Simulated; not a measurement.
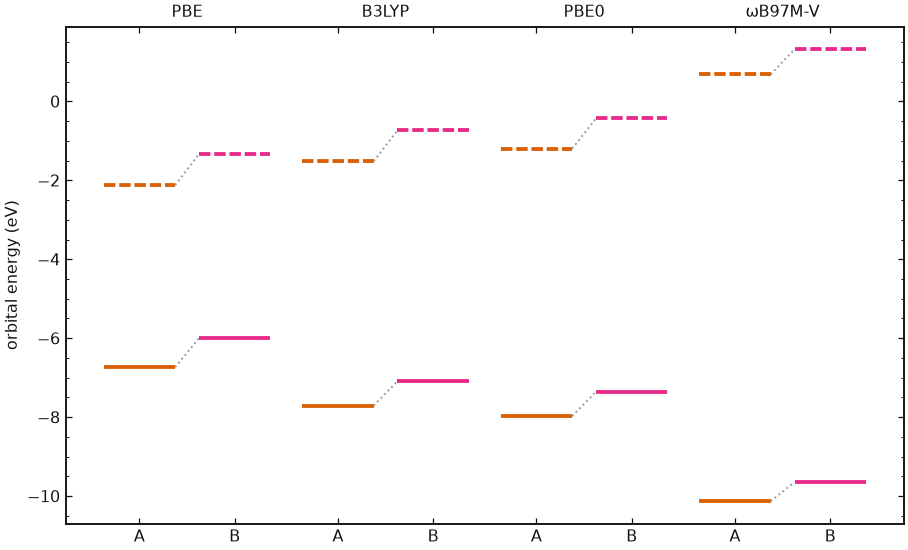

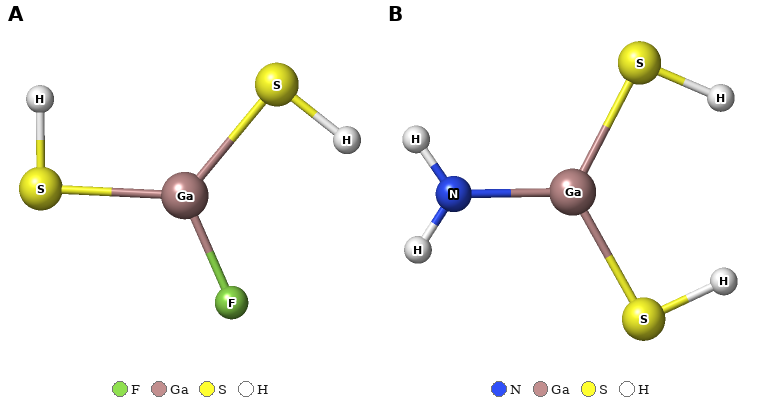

One change: A, GaH₂S₂F (SMILES [F][Ga]([SH])[SH]), becomes B, GaNH₄S₂ (SMILES [NH2][Ga]([SH])[SH]). F on Ga is replaced by NH₂. HOMO (solid) and LUMO (dashed) computed in def2-TZVPP at PBE0-D4/def2-TZVP geometries, both minima by their frequencies, gas phase. Empty levels above zero depend strongly on the basis.

**What does the change do to HOMO and LUMO?**

PBE: the HOMO rises by 0.73 eV, the LUMO rises by 0.79 eV, and the separation goes from 4.61 to 4.67 eV. B3LYP: the HOMO rises by 0.62 eV, the LUMO rises by 0.78 eV, and the separation goes from 6.19 to 6.35 eV. PBE0: the HOMO rises by 0.62 eV, the LUMO rises by 0.77 eV, and the separation goes from 6.78 to 6.92 eV. ωB97M-V: the HOMO rises by 0.48 eV, the LUMO rises by 0.64 eV, and the separation goes from 10.81 to 10.97 eV.

**Do the functionals agree on the effect?**

They agree on the direction for both levels; the HOMO shift lies between 0.48 and 0.73 eV and the LUMO shift between 0.64 and 0.79 eV, while the separations themselves differ by up to 6.3 eV between functionals.
